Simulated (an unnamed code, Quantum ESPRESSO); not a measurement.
# Are band offsets transitive? CdS, CuI and MgSe

Method. Quantum ESPRESSO 7.5, LDA with GBRV files. Each pair is a 5 + 5 layer (110) superlattice with atoms on ideal cubic sites at the pair's mean lattice constant; bulk valence tops are placed on the mean potential of each half. An offset X/Y is the valence top of Y less that of X.

```
interface  a (Å)  valence offset (eV)
  CdS/CuI   5.89               +0.559
 CuI/MgSe  5.914               −1.079
```

One more run was made and is withheld. What is the offset CdS/MgSe, computed at a = 5.846 Å?

**Worked estimate.** If offsets were properties of the bulk crystals alone, they would add: +0.559 + (−1.079) = −0.520 eV.

**The withheld run.** −0.711 eV; the sum misses by +0.191 eV. The rule fails by more than 0.15 eV here. The three lattice constants differ by up to 1.2 %, so strain shifts of the valence tops enter the miss along with interface dipoles.

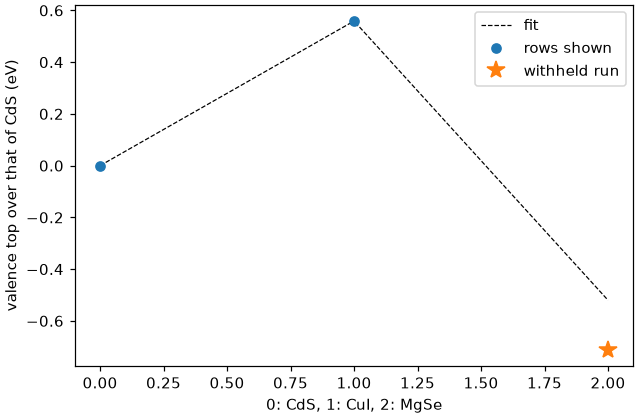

The rows shown, the fit and the withheld run.

Caveats: No interface relaxation, no spin-orbit coupling, thickness untested.

Measured cost of this study's runs, whether or not they are used above (LDA), on shared hosts:

| program | run | formula | atoms | k-mesh | cutoff | hardware | runs | wall time |
| --- | --- | --- | --- | --- | --- | --- | --- | --- |
| Quantum ESPRESSO's pw.x | SCF | various | 4 to 20 | 6×8×1 to 6×8×8 | 40 Ry | 4 MPI ranks of Arm Neoverse V1 | 6 | 12 s to 18 min each |
| Quantum ESPRESSO's pw.x | bands at fixed density | CdS; CuI; MgSe | 4 | – | 40 Ry | 4 MPI ranks of Arm Neoverse V1 | 4 | 16 to 30 s each |
| Quantum ESPRESSO's average.x | – | various | 4 to 20 | – | – | 1 thread of Arm Neoverse V1 | 6 | 0.48 to 0.59 s each |
| Quantum ESPRESSO's pw.x | SCF | CuI; MgSe; MgCuSeI | 4 to 20 | 6×8×1 to 6×8×8 | 40 Ry | 4 MPI ranks of Arm Neoverse V2 | 3 | 10 s to 17 min each |
| Quantum ESPRESSO's pw.x | bands at fixed density | CuI; MgSe | 4 | – | 40 Ry | 4 MPI ranks of Arm Neoverse V2 | 2 | 15 to 26 s each |
| Quantum ESPRESSO's average.x | – | CuI; MgSe; MgCuSeI | 4 to 20 | – | – | 1 thread of Arm Neoverse V2 | 3 | 0.47 to 0.53 s each |

Each time is that of one step. Some steps read the files of earlier runs, which need not all be listed here.

[Logs are printed without paths, hosts, clocks, repeated set-up lines and the standing remarks that a program may print on its own settings, such as how far it seeks lower states.]
